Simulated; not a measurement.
# Collinear magnetic orders of 1 ML Fe on Re(0001), fcc site, 3 substrate layers

A self-consistent run ends on one state, which hangs on the start. Several orders of 1 ML Fe on Re(0001), fcc site, 3 substrate layers are therefore started and their energies compared.

Method: LDA; plane-wave spin-polarised DFT, collinear, PAW, relaxation of atoms; PAW set soft_1.

### 1. The structure

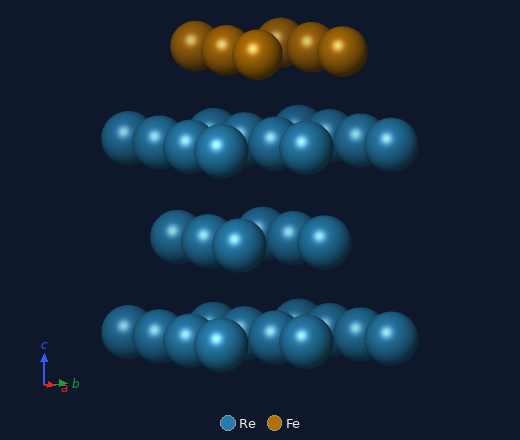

The cell as given, from the side, with the c axis up (rhenium blue, iron orange). 3×2×1 cells are drawn. Some periodic images of atoms are drawn too.

The cell holds 4 atoms: 3 Re and 1 Fe. Cell: a = 2.761 Å, b = 2.761 Å, c = 20.563 Å, α = 90.0°, β = 90.0°, γ = 120.0°. pseudomorphic film on a typed substrate lattice, hard-sphere layer spacings, unrelaxed, 14 A of vacuum. Vacuum lies along c.

Structure file:

```cif
data_structure
_symmetry_space_group_name_H-M 'P 1'
_symmetry_Int_Tables_number 1
_cell_length_a 2.7608
_cell_length_b 2.7608
_cell_length_c 20.5632
_cell_angle_alpha 90.000
_cell_angle_beta 90.000
_cell_angle_gamma 120.000
_cell_volume 135.73
loop_
_atom_site_label
_atom_site_type_symbol
_atom_site_fract_x
_atom_site_fract_y
_atom_site_fract_z
_atom_site_occupancy
Re1 Re 0.00000 0.00000 0.34041 1
Re2 Re 0.66667 0.33333 0.44882 1
Re3 Re 0.00000 0.00000 0.55722 1
Fe4 Fe 0.33333 0.66667 0.65959 1
```

### 2. Coarse relaxation

The free atoms are relaxed at fixed cell.

File input.yaml:

```yaml
crystal:
  lattice:
    - [2.7608, 0.0, 0.0]
    - [-1.3804, 2.390923, 0.0]
    - [0.0, 0.0, 20.563204]
  atoms:
    - { symbol: Re, position: [0.0, 0.0, 0.340414] }
    - { symbol: Re, position: [0.666667, 0.333333, 0.448816] }
    - { symbol: Re, position: [0.0, 0.0, 0.557219] }
    - { symbol: Fe, position: [0.333333, 0.666667, 0.659586], spin: 2.8 }
magnetization:
  spin_polarized: true
kpoints:
  mp_grid: { grid: [10, 10, 1] }
hamiltonian:
  xc: lda
  pseudopotentials: { kind: paw, paw: { folder: soft_1 }, xc_functional: pbe }
scf:
  occupations: { method: fermi_dirac, width: 0.1 }
  lower_state_search: "off"
relax:
  adjacent_minimum: "off"
  f_tol: 0.05
  max_steps: 40
```

Command:

```bash
> dft run input.yaml --threads 4 --pin off --max-ram 8192MiB --backend cpu --events-out ev --progress --plain --runs-dir out
```

Numbers of over 12 decimals in the logs are rounded to 6 here.

Log:

```text
Warning: the atoms were moved onto the symmetric positions of the space group found under crystal.symmetry.tolerance 1.0e-5 (fractional; no operation is sought that the atoms, as they stand in a round, miss by more than twice it, and no atom is moved by as much as it), and the run uses the moved positions. Before a round's move an operation carried an atom to 2.76e-6 Å from where it should land, the largest such dist [...]
Engine: dft, aarch64-unknown-linux-gnu
Pseudopotentials: kind: paw
Pseudopotential: Re, paw, valence charge 15, recommended cutoff 420 eV (normal), soft_1/Re.paw
Pseudopotential: Fe, paw, valence charge 16, recommended cutoff 420 eV (normal), soft_1/Fe.paw
Functional definition: SPW92
  exchange = slater_x
  correlation = pw_c
Crystal: 4 atoms, lattice volume = 135.735 Å³
Basis set: ecut = 420 eV, 2631 PW (Γ)
Bands: 39, of which v1, the nominal top of the filled ones, is band 31 counted from 1 (30 counted from 0)
Symmetry: 6 space group operations
Space group: P3m1 (ITA 156), of the structure as read, at distance tolerance 5.1e-5 Å
Magnetic group: BNS 156.49 (UNI 1279), of the structure as read, at distance tolerance 5.1e-5 Å
k-points: 14 of 100 (time reversal used)
Non-local potential: Re, projectors of the file, l = 0: 3, l = 1: 2, l = 2: 2, l = 3: 1
Non-local potential: Fe, projectors of the file, l = 0: 3, l = 1: 2, l = 2: 3, l = 3: 1
PAW form: soft (Blöchl's): semilocal exchange-correlation on the pseudo side does not see the compensation charge
PAW frozen core: Re, regenerated for the run's functional, and the local potential with it (the file was generated under x = pbe(κ = 0.804, μ = 0.219515), c = pbe(β = 0.066725))
PAW frozen core: Fe, regenerated for the run's functional, and the local potential with it (the file was generated under x = pbe(κ = 0.804, μ = 0.219515), c = pbe(β = 0.066725))
PAW one-centre angular grid: Re, 590 points (default); XC on 64 Gauss nodes
PAW one-centre angular grid: Fe, 590 points (default); XC on 64 Gauss nodes
Initial density: superposition of atomic densities (neutral atoms: chi_scale 0, normalization atom)
Starting moments: Σ|m| = 2.8 μB on 1 of 4 sites
Initial wavefunctions: pseudopotential atomic-orbital guess
Functional: x = slater, c = lda
SCF iter   1: F=—  HF=-36244.327491 eV  |F-HF|=—  |Δ(HF+E_count)|=         —  Δρ=4.73e-2 (↑2.37e-2 ↓4.73e-2)  dr2=3.21e1  dr2_m=4.83e-1  M=1.962 μB ∫|m|=2.257 μB  β_m=0.30  ethr=3.10e-3  ⟨swp⟩=8.5  Hψ=5186  notcnv=0
preconditioner: auto → LDOS  [metal: Δε(μ)=0.058 eV  Ē_g=5.515 eV  σ=0.100 eV  W_gap=0.15  n_scr=14 (ndim 8)  ℏωp=17.2 eV  f_vac=0.496  D(μ)=4.39/eV (n_scr^D=14)]
spin=Collinear: LDOS preconditioning applied to the charge; magnetization (m = ρ↑ − ρ↓) channel mixes plain (no charge-response kernel on spin).
SCF iter   2: F=—  HF=-36242.947144 eV  |F-HF|=—  |Δ(HF+E_count)|=    1.38e0  Δρ=2.58e-2 (↑1.46e-2 ↓2.58e-2)  dr2=1.09e1  dr2_m=1.40e-1  M=2.037 μB ∫|m|=2.365 μB  β_m=0.30  ethr=3.10e-3  ⟨swp⟩=2.3  Hψ=1867  notcnv=0  defer=14
SCF iter   3: F=—  HF=-36242.470006 eV  |F-HF|=—  |Δ(HF+E_count)|=   4.77e-1  Δρ=6.80e-3 (↑6.80e-3 ↓6.28e-3)  dr2=4.75e-1  dr2_m=1.96e-2  M=2.161 μB ∫|m|=2.525 μB  β_m=1.00  ethr=3.10e-3  ⟨swp⟩=2.5  Hψ=1713  notcnv=0  defer=14
SCF iter   4: F=—  HF=-36242.478960 eV  |F-HF|=—  |Δ(HF+E_count)|=   8.95e-3  Δρ=4.49e-3 (↑4.49e-3 ↓2.53e-3)  dr2=1.20e-1  dr2_m=2.80e-3  M=2.102 μB ∫|m|=2.607 μB  β_m=1.00  ethr=7.79e-4  ⟨swp⟩=2.9  Hψ=1927  notcnv=0  defer=9
SCF iter   5: F=—  HF=-36242.473047 eV  |F-HF|=—  |Δ(HF+E_count)|=   5.91e-3  Δρ=2.29e-3 (↑1.82e-3 ↓2.29e-3)  dr2=2.50e-2  dr2_m=3.75e-3  M=2.126 μB ∫|m|=2.674 μB  β_m=1.00  ethr=1.96e-4  ⟨swp⟩=2.0  Hψ=1357  notcnv=0  defer=8
[...]
SCF iter  10: F=—  HF=-36242.474756 eV  |F-HF|=—  |Δ(HF+E_count)|=   1.06e-4  Δρ=6.04e-4 (↑3.76e-4 ↓6.04e-4)  dr2=2.14e-3  dr2_m=1.88e-5  M=2.188 μB ∫|m|=2.742 μB  β_m=0.58  ethr=4.22e-6  ⟨swp⟩=1.8  Hψ=1229  notcnv=0  defer=5
SCF iter  11: F=—  HF=-36242.474658 eV  |F-HF|=—  |Δ(HF+E_count)|=   9.75e-5  Δρ=1.92e-4 (↑1.92e-4 ↓7.40e-5)  dr2=1.61e-4  dr2_m=6.82e-6  M=2.190 μB ∫|m|=2.743 μB  β_m=0.63  ethr=3.52e-6  ⟨swp⟩=1.4  Hψ=1190  notcnv=0  defer=5
iter 12 did not close the SCF: its close was put off for the exchange–correlation potential of the local minority spin (scf_convergence_deferred on its scf_iter line)
SCF iter  12: F=-36242.474645 eV  HF=-36242.474659 eV  |F-HF|=1.41e-5  |Δ(HF+E_count)|=   1.04e-6  Δρ=8.46e-5 (↑8.46e-5 ↓2.36e-5)  dr2=1.61e-5  dr2_m=2.41e-6  M=2.187 μB ∫|m|=2.740 μB  β_m=0.66  ethr=1.02e-7  ⟨swp⟩=3.1  Hψ=3872  notcnv=0
iter 13 did not close the SCF: its close was put off for an unfilled level that stood over its bar (scf_convergence_deferred on its scf_iter line)
SCF iter  13: F=-36242.474659 eV  HF=-36242.474661 eV  |F-HF|=2.37e-6  |Δ(HF+E_count)|=   2.19e-6  Δρ=2.87e-5 (↑2.87e-5 ↓9.16e-6)  dr2=2.56e-6  dr2_m=2.29e-7  M=2.185 μB ∫|m|=2.738 μB  β_m=0.65  ethr=2.64e-8  ⟨swp⟩=2.0  Hψ=2745  notcnv=0
SCF iter  14: F=-36242.474662 eV  HF=-36242.474662 eV  |F-HF|=4.43e-8  |Δ(HF+E_count)|=   2.19e-7  Δρ=6.96e-6 (↑6.96e-6 ↓4.86e-6)  dr2=9.62e-8  dr2_m=3.30e-8  M=2.184 μB ∫|m|=2.737 μB  ethr=4.19e-9  ⟨swp⟩=1.1  Hψ=2551  notcnv=0
SCF 1 converged in 14 iterations: F = -36242.474662 eV  dr2 = 9.62e-8
[...]
relax step   1: F+E_penalty+E_count = -36242.47466156 eV  Δ(F+E_penalty+E_count) = +0.000e0 eV  max|allowed force component| = 1.498e0 eV/Å  Δτ_max = 0.0000 Å  (14 SCF iters, dr2 threshold 6.25e-5 eV, accepted)
[...]
relax step   2: F+E_penalty+E_count = -36242.63053711 eV  Δ(F+E_penalty+E_count) = -1.559e-1 eV  max|allowed force component| = 1.436e0 eV/Å  Δτ_max = 0.1949 Å  (10 SCF iters, dr2 threshold 1.00e-4 eV, accepted)
[...]
relax step   4: F+E_penalty+E_count = -36242.85576142 eV  Δ(F+E_penalty+E_count) = -1.099e-1 eV  max|allowed force component| = 2.383e-1 eV/Å  Δτ_max = 0.1207 Å  (13 SCF iters, dr2 threshold 1.00e-4 eV, accepted)
[...]
relax step   6: F+E_penalty+E_count = -36242.85779794 eV  Δ(F+E_penalty+E_count) = -3.394e-4 eV  max|allowed force component| = 3.369e-3 eV/Å  Δτ_max = 0.0045 Å  (12 SCF iters, accepted)
SCF converged after 12 iterations
Magnetization: -0.0000 μB (30.5000 up, 30.5000 down)
Absolute magnetization: 0.0000 μB (∫|ρ↑−ρ↓|, with the PAW one-centre terms)
Spin contamination: 0.0000 ħ² per cell (⟨S²⟩ above its minimum at these occupations)
Per-site moments (μB) at R_I (Å): [(2.917921580766668e-7, 1.070840), (3.7960555579678274e-7, 1.070840), (1.6069366478943961e-6, 0.999404), (-1.2604177009521703e-5, 0.999404)]
Free energy (F): -36242.857798 eV
Harris-Foulkes:  -36242.857798 eV  (|F-HF|=1.71e-9)
Internal energy: -36242.760097 eV  (E = F + TS)
E sigma→0 (E₀):  -36242.808948 eV
Entropy (-TS):   -0.097700 eV (-24.425 meV/atom)
Fermi energy:    6.424688 eV
--- Per-component energies (eV) ---
  E_band       = -1407.339844
  E_kinetic    = 1901.682373
  E_local      = -67210.729754  (includes V_loc(G=0)·N_el)
  E_nonlocal   = 554.062596
  E_hartree    = 32578.107956
  E_xc         = -1169.914106
  E_vxc        = -1010.355222  (∫ρ·V_xc dr)
  E_paw        = -26661.915984  (= ΣΔE_a)
  E_vpaw       = -798.215810  (= ΣTr[D̂ρ^β])
  E_aug_tail   = -0.000769  (compensation charges beyond the density's cutoff)
  E_ewald      = 23764.588544
  E_core_change = 1.359046  (= ΣΔE_core)
  E_smearing   = -0.097700  (= −TS)
  E_closure    = -0.000000  (closes the sum)
  Σ components = -36242.857798   (vs F -36242.857798, Δ=0.00e0)
--- Forces (eV/Å), atoms counted from 1 ---
  atom   1  Re     0.00000000     0.00000000     0.00091150
  atom   2  Re     0.00000000     0.00000000     0.00198576
  atom   3  Re     0.00000000    -0.00000000    -0.00338770
  atom   4  Fe     0.00000000     0.00000000     0.00041588
  max |Σ_I F_I| component: 7.46e-5 eV/Å
--- Relaxed structure (6 steps of the walk, 6 accepted, 0 SCFs on fresh bases) ---
  F+E_penalty+E_count = -36242.85779794 eV   max|allowed force component| = 3.369e-3 eV/Å
  atoms:
    - { symbol: Re, position: [0, 0, 0.347827] }
    - { symbol: Re, position: [0.666667, 0.333333, 0.447472] }
    - { symbol: Re, position: [0, 0, 0.561002] }
    - { symbol: Fe, position: [0.333333, 0.666667, 0.649734] }
```

Wall time 31 s (4 threads of Arm Neoverse V1, shared host); peak memory 0.46 GiB.

The steps of the relaxation:

| step | energy less that of the first step (eV) | largest force component (eV/Å) |
| --- | --- | --- |
| 1 | 0.0000 | 1.4982 |
| 2 | -0.1559 | 1.4357 |
| 3 | -0.2712 | 1.7574 |
| 4 | -0.3811 | 0.2383 |
| 5 | -0.3828 | 0.0900 |
| 6 | -0.3831 | 0.0034 |

Forces are held to the 6 operations that the run works with; a distortion that breaks them can't arise in this run.

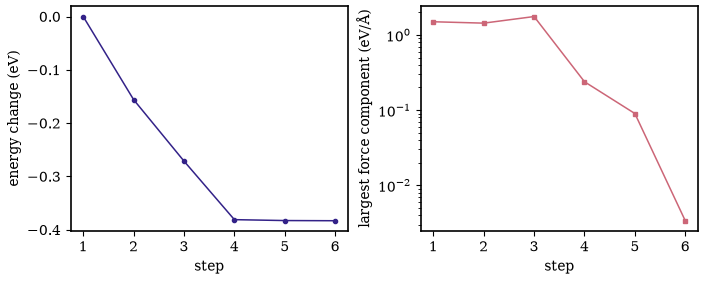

Energy and largest force along the relaxation.

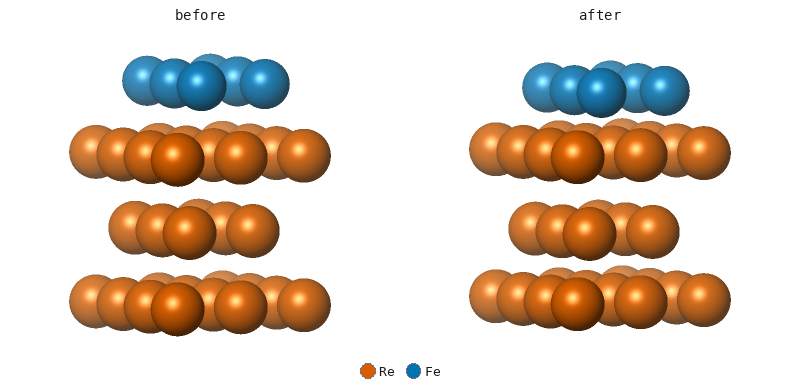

The structure before and after the relaxation, drawn at the same scale.

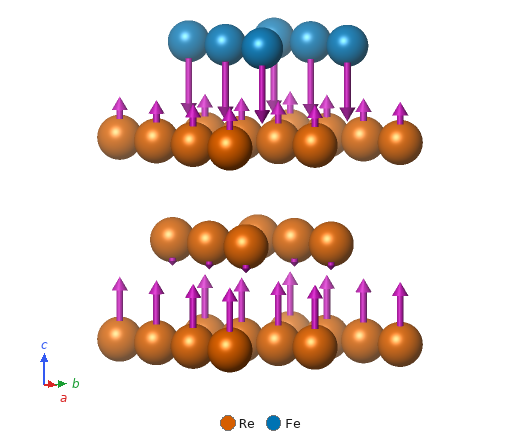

Displacements in the relaxation, exaggerated; the longest in the cell stands for 0.20 Å. 3×2×1 cells are drawn. Some periodic images of atoms are drawn too.

The atoms that moved most (Å):

| atom | dx | dy | dz | length |
| --- | --- | --- | --- | --- |
| Fe4 | 0.000 | 0.000 | -0.203 | 0.203 |
| Re1 | 0.000 | 0.000 | 0.152 | 0.152 |
| Re3 | 0.000 | 0.000 | 0.078 | 0.078 |
| Re2 | 0.000 | 0.000 | -0.028 | 0.028 |

The relaxation ends 96 meV an atom lower, with a largest force component of 0.0034 eV/Å.

### 3. Relaxing the structure

The relaxation goes on from the geometry reached so far.

input.yaml, the sections that differ from step 2:

```yaml
crystal:
  lattice:
    - [2.76080004, 0.0, 0.0]
    - [-1.38040002, 2.39092297, 0.0]
    - [0.0, 0.0, 20.563204]
  atoms:
    - { symbol: Re, position: [0.0, 0.0, 0.34782736] }
    - { symbol: Re, position: [0.66666667, 0.33333333, 0.44747159] }
    - { symbol: Re, position: [0.0, 0.0, 0.56100167] }
    - { symbol: Fe, position: [0.33333333, 0.66666667, 0.64973438], spin: 2.8 }
kpoints:
  mp_grid: { grid: [14, 14, 1] }
relax:
  adjacent_minimum: "off"
  f_tol: 0.01
  max_steps: 60
# magnetization, hamiltonian, scf: as in step 2
```

Log:

```text
[...]
Crystal: 4 atoms, lattice volume = 135.735 Å³
Basis set: ecut = 420 eV, 2631 PW (Γ)
Bands: 39, of which v1, the nominal top of the filled ones, is band 31 counted from 1 (30 counted from 0)
Symmetry: 6 space group operations
[...]
k-points: 24 of 196 (time reversal used)
[...]
Starting moments: Σ|m| = 2.8 μB on 1 of 4 sites
[...]
SCF iter   1: F=—  HF=-36244.887348 eV  |F-HF|=—  |Δ(HF+E_count)|=         —  Δρ=5.81e-2 (↑2.51e-2 ↓5.81e-2)  dr2=2.69e1  dr2_m=1.20e0  M=1.550 μB ∫|m|=1.952 μB  β_m=0.30  ethr=3.10e-3  ⟨swp⟩=9.1  Hψ=9696  notcnv=0
[...]
SCF iter  34: F=-36242.834320 eV  HF=-36242.834320 eV  |F-HF|=5.46e-10  |Δ(HF+E_count)|=   1.91e-9  Δρ=3.07e-7 (↑3.07e-7 ↓2.12e-7)  dr2=5.21e-10  dr2_m=9.36e-12  M=-0.000 μB ∫|m|=0.000 μB  ethr=1.10e-11  ⟨swp⟩=1.0  Hψ=6664  notcnv=0
WARN: the starting moments were not kept: the SCF closed with an absolute magnetisation of 2.3e-4 μB, where they sum to 2.8 μB in size (1 site). That is at most 0.1 of that sum. Measured as dr2_m measures the in/out step, that magnetisation stands 6.0e-8 eV from none, at or under the dr2_threshold of 2.5e-6 eV: it is no larger than a step whose dr2_m would equal this threshold. The system may hold no moment; this SCF [...]
SCF 1 converged in 34 iterations: F = -36242.834320 eV  dr2 = 5.21e-10
[...]
relax step   1: F+E_penalty+E_count = -36242.83432047 eV  Δ(F+E_penalty+E_count) = +0.000e0 eV  max|allowed force component| = 2.505e-2 eV/Å  Δτ_max = 0.0000 Å  (34 SCF iters, dr2 threshold 2.50e-6 eV, accepted)
[...]
relax step   2: F+E_penalty+E_count = -36242.83431351 eV  Δ(F+E_penalty+E_count) = +6.959e-6 eV  max|allowed force component| = 2.546e-2 eV/Å  Δτ_max = 0.0025 Å  (9 SCF iters, rejected (line search))
[...]
relax step   4: F+E_penalty+E_count = -36242.83431352 eV  Δ(F+E_penalty+E_count) = +6.943e-6 eV  max|allowed force component| = 2.545e-2 eV/Å  Δτ_max = 0.0025 Å  (9 SCF iters, rejected (line search))
[...]
relax step   5: F+E_penalty+E_count = -36242.83433805 eV  Δ(F+E_penalty+E_count) = -1.758e-5 eV  max|allowed force component| = 1.121e-3 eV/Å  Δτ_max = 0.0011 Å  (9 SCF iters, accepted)
SCF converged after 9 iterations
Magnetization: -0.0002 μB (30.4999 up, 30.5001 down)
Absolute magnetization: 0.0003 μB (∫|ρ↑−ρ↓|, with the PAW one-centre terms)
[...]
Per-site moments (μB) at R_I (Å): [(3.557926105119347e-6, 1.071248), (1.3872605526606504e-6, 1.071248), (2.5525797413892574e-5, 0.999498), (-0.000204013, 0.999498)]
Free energy (F): -36242.834338 eV
[...]
Internal energy: -36242.712723 eV  (E = F + TS)
E sigma→0 (E₀):  -36242.773530 eV
Entropy (-TS):   -0.121615 eV (-30.404 meV/atom)
Fermi energy:    6.387241 eV
[...]
--- Forces (eV/Å), atoms counted from 1 ---
  atom   1  Re    -0.00000000    -0.00000000     0.00111702
  atom   2  Re     0.00000000    -0.00000000    -0.00059675
  atom   3  Re    -0.00000000     0.00000000    -0.00086470
  atom   4  Fe     0.00000000    -0.00000000     0.00032705
  max |Σ_I F_I| component: 1.74e-5 eV/Å
--- Relaxed structure (5 steps of the walk, 3 accepted, 0 SCFs on fresh bases) ---
  F+E_penalty+E_count = -36242.83433805 eV   max|allowed force component| = 1.121e-3 eV/Å
  atoms:
    - { symbol: Re, position: [0, 0, 0.347818] }
    - { symbol: Re, position: [0.666667, 0.333333, 0.447523] }
    - { symbol: Re, position: [0, 0, 0.560974] }
    - { symbol: Fe, position: [0.333333, 0.666667, 0.649721] }
```

Wall time 48 s (4 threads); peak memory 0.52 GiB.

No atom moved by 0.005 Å in the relaxation.

### 4. Start 1: ferro +

The first start has every moment pointing the same way.

input.yaml, the sections that differ from step 3:

```yaml
crystal:
  lattice:
    - [2.76080004, 0.0, 0.0]
    - [-1.38040002, 2.39092297, 0.0]
    - [0.0, 0.0, 20.563204]
  atoms:
    - { symbol: Re, position: [0.0, 0.0, 0.34781758] }
    - { symbol: Re, position: [0.66666667, 0.33333333, 0.44752279] }
    - { symbol: Re, position: [0.0, 0.0, 0.56097354] }
    - { symbol: Fe, position: [0.33333333, 0.66666667, 0.64972109], spin: 2.8 }
checkpoint:
  write: ground.run
  compress: false
  write_wavefunctions: false
  write_every: 100000
# magnetization, kpoints, hamiltonian, scf: as in step 3
# relax: removed
```

Log:

```text
[...]
Crystal: 4 atoms, lattice volume = 135.735 Å³
Basis set: ecut = 420 eV, 2631 PW (Γ)
Bands: 39, of which v1, the nominal top of the filled ones, is band 31 counted from 1 (30 counted from 0)
Symmetry: 6 space group operations
[...]
k-points: 24 of 196 (time reversal used)
[...]
Starting moments: Σ|m| = 2.8 μB on 1 of 4 sites
[...]
SCF iter   1: F=—  HF=-36244.886774 eV  |F-HF|=—  |Δ(HF+E_count)|=         —  Δρ=5.81e-2 (↑2.51e-2 ↓5.81e-2)  dr2=2.70e1  dr2_m=1.19e0  M=1.551 μB ∫|m|=1.952 μB  β_m=0.30  ethr=3.10e-3  ⟨swp⟩=9.1  Hψ=9696  notcnv=0
[...]
SCF iter  39: F=-36242.834338 eV  HF=-36242.834338 eV  |F-HF|=3.64e-11  |Δ(HF+E_count)|=  2.18e-11  Δρ=3.97e-8 (↑3.68e-8 ↓3.97e-8)  dr2=1.47e-11  dr2_m=2.43e-13  M=-0.000 μB ∫|m|=0.000 μB  ethr=1.00e-12  ⟨swp⟩=1.1  Hψ=3997  notcnv=0
[...]
SCF 1 converged in 39 iterations: F = -36242.834338 eV  dr2 = 1.47e-11
[...]
SCF converged after 39 iterations
an eigenvalue changed by more than its tolerance at an iteration that met the thresholds in force, so the SCF went on 5 times, its first undamped step at iteration 34: the last check found none over its tolerance
Magnetization: -0.0001 μB (30.5000 up, 30.5000 down)
Absolute magnetization: 0.0001 μB (∫|ρ↑−ρ↓|, with the PAW one-centre terms)
[...]
Per-site moments (μB) at R_I (Å): [(1.9155239310179713e-6, 1.071248), (7.639478345957666e-7, 1.071248), (1.4476500417177788e-5, 0.999498), (-0.00011442, 0.999498)]
Free energy (F): -36242.834338 eV
[...]
Internal energy: -36242.712723 eV  (E = F + TS)
E sigma→0 (E₀):  -36242.773530 eV
Entropy (-TS):   -0.121615 eV (-30.404 meV/atom)
Fermi energy:    6.387248 eV
[...]
```

The job ended after 28 s (4 threads; peak memory 0.49 GiB).

Reading the cycles: dr2 is the Hartree energy of the density residual (eV), the measure of convergence; HF is the Harris–Foulkes estimate of the energy, which meets the free energy F at convergence.

Site moment by atom:

| atom | site moment (μB) |
| --- | --- |
| Re1 | 0.0000 |
| Re2 | 0.0000 |
| Re3 | 0.0000 |
| Fe4 | -0.0001 |

The run ends non-magnetic by the rule used here (no moment over 0.15 μB; the largest is 0.000).

(Continued in part 2 of 2.)

[Logs and program files are shortened in this print: banners, set-up blocks, solver, clock and traceback lines can be left out without a mark of their own.]

[Logs are printed without paths, hosts, clocks, repeated set-up lines and the standing remarks that a program may print on its own settings, such as how far it seeks lower states.]

[Hosts, paths, dates, database ids (printed as entryN), source tags and the programs' standing remarks are cut or masked in the printed files.]

[Where a cell is said to come from a database of computed structures, the database is the Materials Project.]
